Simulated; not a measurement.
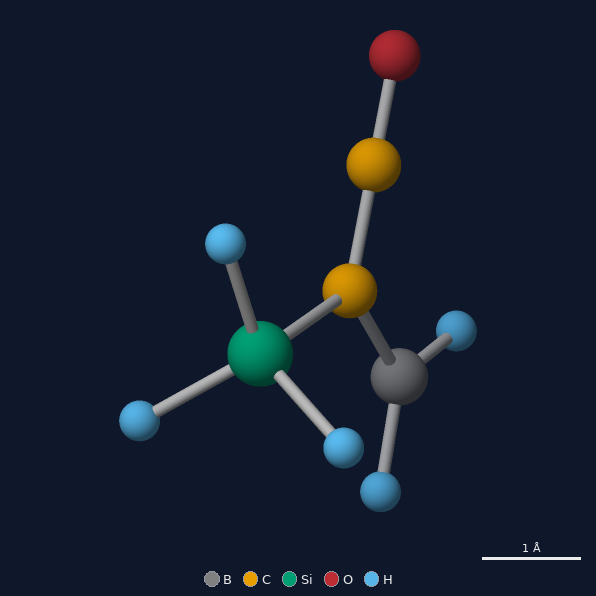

The picture shows the input geometry.

Input file:

```yaml
crystal:
  periodic: [false, false, false]
  atoms:
    - {symbol: B, position_ang: [-1.080906, 0.570244, -1.100606]}
    - {symbol: C, position_ang: [0.133339, 0.316724, -0.230137]}
    - {symbol: C, position_ang: [1.162208, 1.118684, -0.428134]}
    - {symbol: Si, position_ang: [0.219547, -1.029912, 1.053915]}
    - {symbol: O, position_ang: [2.055099, 1.818319, -0.602763]}
    - {symbol: H, position_ang: [-2.045664, -0.124341, -0.967566]}
    - {symbol: H, position_ang: [-1.079590, 1.450165, -1.909910]}
    - {symbol: H, position_ang: [-0.851807, -0.823789, 2.059456]}
    - {symbol: H, position_ang: [1.544111, -0.998439, 1.726696]}
    - {symbol: H, position_ang: [0.026663, -2.348758, 0.402047]}
basis:
  gaussian: {orbitals: def2-SVP}
hamiltonian: {xc: {name: BLYP}, dispersion: d4}
md: {timestep: 0.5 fs, n_steps: 30, ensemble: nve, temperature: 1500, initial_velocities: maxwell_boltzmann, seed: 61}
```

Command:

```sh
dft run in.yaml --threads 2 --pin off --events-out ev --progress --plain --max-ram 4352MiB
```

Result (its end):

```
mean field -12747.14192315 eV, -468.4488253526 hartree, gradient 1.6e-5 eV, S^2 0.000000; 1 other end points of the search recorded, 0 dependent functions left out
the calculation of the forces begins
reference -12747.14226325 eV, -468.4488378511 hartree; 22, 22 occupied and 77, 77 virtual orbitals, 1099 factors
md step    30: t =    15.00 fs  T =   990.0 K  F+E_penalty+E_count = -12747.61131953 eV  E_kin = 1.023755 eV  conserved = -12746.58756498 eV  (29 SCF iters, 3 dispersion substeps)
Total energy: -12747.61165963 eV, -468.4660878498 hartree
Atom 0 at    -1.106764     0.499085    -1.098124 Å, force     0.178455    -0.164567    -0.138134 eV/Å
Atom 1 at     0.047795     0.354963    -0.112531 Å, force     2.011278     2.493066    -2.426498 eV/Å
Atom 2 at     1.173688     1.132015    -0.406581 Å, force    -1.895454    -0.952775     0.610960 eV/Å
Atom 3 at     0.224521    -1.016668     1.014099 Å, force    -0.822584    -0.476977     0.916436 eV/Å
Atom 4 at     2.109299     1.804986    -0.611175 Å, force    -0.333104    -0.291181     0.021027 eV/Å
Atom 5 at    -1.997492    -0.367798    -1.123669 Å, force     0.299440     0.658930     0.020484 eV/Å
Atom 6 at    -0.954805     1.423924    -1.859596 Å, force    -0.613824     0.006523    -0.354380 eV/Å
Atom 7 at    -0.854172    -0.688886     1.969353 Å, force    -0.033716    -0.300477     0.768597 eV/Å
Atom 8 at     1.587338    -0.879311     1.414220 Å, force     1.309748    -0.252212     1.011372 eV/Å
Atom 9 at    -0.026164    -2.341838     0.468519 Å, force    -0.100240    -0.720330    -0.429864 eV/Å
Dipole moment:     0.130626    -0.105771     0.128804 e Å
```

Self-consistency was reached.

Time and hardware: the run behind this (10 atoms in its input) needed 29 s on 2 threads of Intel Xeon Platinum 8581C. The host was shared, so the time is rough. The program was a development build.
